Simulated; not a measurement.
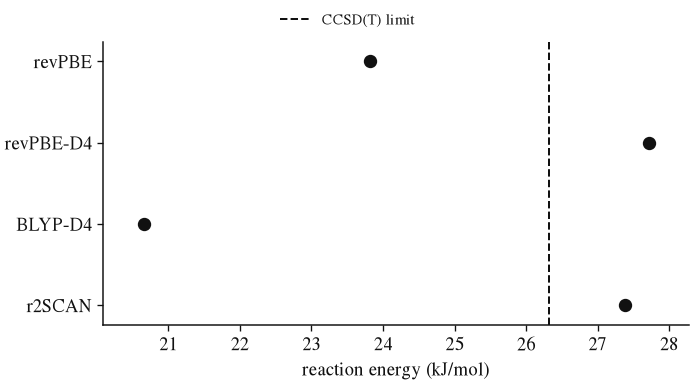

Electronic reaction energy of C₂H₈N₂ (CNNC) + SiHOCl₂F (O[Si](F)(Cl)Cl) → CH₃Cl₂FOSi (CO[Si](F)(Cl)Cl) + CH₆N₂ (CNN) (SMILES in brackets) at several levels (functionals in def2-TZVPP unless a basis is named), isolated molecules at PBE0-D4 triple-zeta geometries, minima by their frequencies, no zero-point or thermal terms. The line is frozen-core CCSD(T) at the basis limit (MP2 extrapolated from triple and quadruple zeta, plus CCSD(T) less MP2 in a smaller set). No dispersion term is added to revPBE and r2SCAN.

Which level comes closest to the line (CCSD(T) limit), and which misses most?

Answer. Closest r2SCAN (27.4 kJ/mol), against 26.3 kJ/mol; farthest BLYP-D4 (20.7 kJ/mol).

What range do the values span, the line included?

Answer. From 20.7 kJ/mol (BLYP-D4) to 27.7 kJ/mol (revPBE-D4).

Known limits of this run: one conformer of each flexible molecule.
